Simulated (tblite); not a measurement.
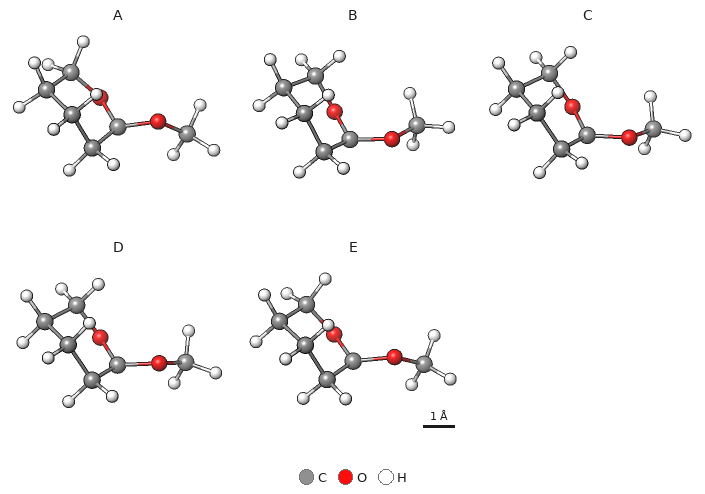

5 geometries from one relaxation of C₆H₁₁O₂ (multiplicity 2), in shuffled order. The picture is a ball-and-stick view, seen from a free direction.

The calculation used GFN2-xTB geometry optimisation, gas phase in tblite. 

Order the frames from highest to lowest energy.

A, E, D, C, B. They are steps 0, 20, 27, 46, 93, at +63.4 kJ/mol, +18.7 kJ/mol, +8.76 kJ/mol, +1.56 kJ/mol relative to the last. The atom that moves furthest after the best rigid fit is an H atom (0.90 Å). Largest moves by element: H 0.90 Å, O 0.57 Å, C 0.43 Å. Near-neighbour distances that change, for instance: C–O 1.370 → 1.436 Å, C–H 1.128 → 1.092 Å, C–C 1.495 → 1.524 Å, C–O 1.341 → 1.364 Å. Among the angles between lasting bonds that change: O–C–H 113.1° → 106.3°, H–C–H 103.1° → 109.3°, C–C–H 105.6° → 111.2°. Groups turn about C–O by about 55°, C–O by about 40°. The energy falls by 63.4 kJ/mol in 93 geometry steps. Cost: 0.62 s on 1 thread of Intel(R) Xeon(R) Platinum 8375C CPU @ 2.90GHz, on a shared host.
